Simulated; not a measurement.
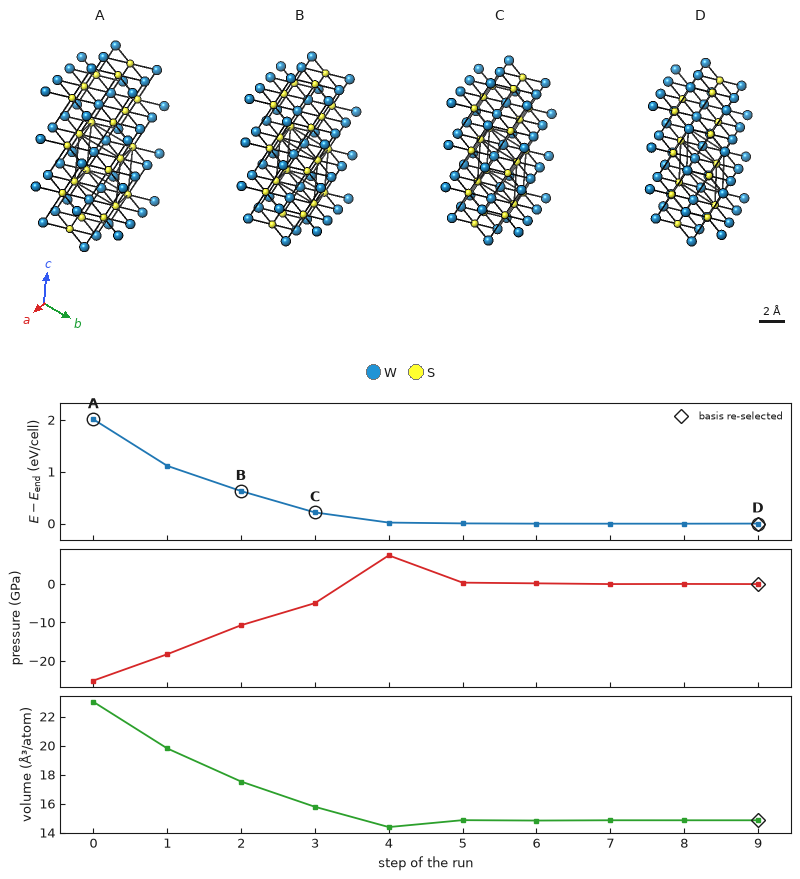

Frames of a relaxation of a crystal of WS (a generated structure, set up in I4/mmm), marked on the history of the run. A ball-and-stick model of the cell of the calculation, repeated 2 × 1 × 2 with one cell outlined, seen slightly off an axis.

The run lets cell and atoms move.

The calculation used Kohn-Sham DFT of a periodic cell, PBE0, built-in PAW.

The input:
```yaml
crystal:
  lattice:
    - [-2.15646527, 2.15646527, 2.47472653]
    - [2.15646527, -2.15646527, 2.47472653]
    - [2.15646527, 2.15646527, -2.47472653]
  atoms:
    - { symbol: W, position: [0.5, 0.5, 0.0] }
    - { symbol: S, position: [0.0, 0.0, 0.0] }
hamiltonian:
  xc: pbe0
  pseudopotentials: { kind: paw }
kpoints:
  mp_grid: { grid: [5, 5, 5] }
scf:
  occupations: { method: fermi_dirac, width: 0.05 }
output:
  forces: true
  stress: true
  eigenvalues: true
relax:
  f_tol: 0.01
  max_steps: 40
  cell: { stress_tol: 0.05 }
```

**Describe the path.**

After 8 accepted moves (9 points after the start) the energy has fallen by 2.011 eV per cell of the calculation. All forces vanish by symmetry, so only the cell relaxes. The pressure goes from −25.08 to −0.03 GPa. The SCF was repeated once at an unchanged geometry on a basis and grid sized afresh for the cell, which shifted the energy by 1.9 meV per cell of the calculation at most. No atom moves by more than 0.005 Å relative to the cell. The volume changes by −35.4 %, with a = b = c 3.927 → 3.460 Å (−11.9 %), α 113.4° → 119.0°, β 113.4° → 119.0°, γ 101.9° → 91.7°. Near-neighbour distances that change, for instance: S–W 3.050 → 2.483 Å, S–W 2.475 → 2.410 Å. The space group stays I4/mmm (No. 139). Energy changes below include the shifts from bases selected anew. From step 0 to 2: volume −23.8 %, energy −1.384 eV per cell of the calculation. From step 2 to 3: volume −9.9 %, energy −0.412 eV per cell of the calculation. From step 3 to 9: volume −5.9 %, energy −0.215 eV per cell of the calculation.

| step | E − E(0), meV/atom | pressure, GPa | volume, Å³/atom | note |
| --- | --- | --- | --- | --- |
| 0 | 0.00 | -25.08 | 23.017 |  |
| 1 | -448.67 | -18.24 | 19.809 |  |
| 2 | -691.92 | -10.71 | 17.528 |  |
| 3 | -897.97 | -4.97 | 15.787 |  |
| 4 | -995.95 | 7.41 | 14.392 |  |
| 5 | -1003.71 | 0.34 | 14.867 |  |
| 6 | -1006.23 | 0.16 | 14.841 |  |
| 7 | -1006.52 | -0.03 | 14.860 |  |
| 8 | -1006.52 | 0.00 | 14.859 |  |
| 9 | -1005.56 | -0.03 | 14.859 | same geometry, new basis |

Run time: a run of the PBE0 cell relaxation behind this (2 atoms in its input) took 2.3 min of wall time on 2 threads of Arm Neoverse V1, with a peak memory of 0.95 GiB. Launch command: `dft run input.yaml --threads 2 --pin off --max-ram 5632MiB --backend cpu --events-out ev --progress --plain --runs-dir out`. The host was shared, and the program was a development build.
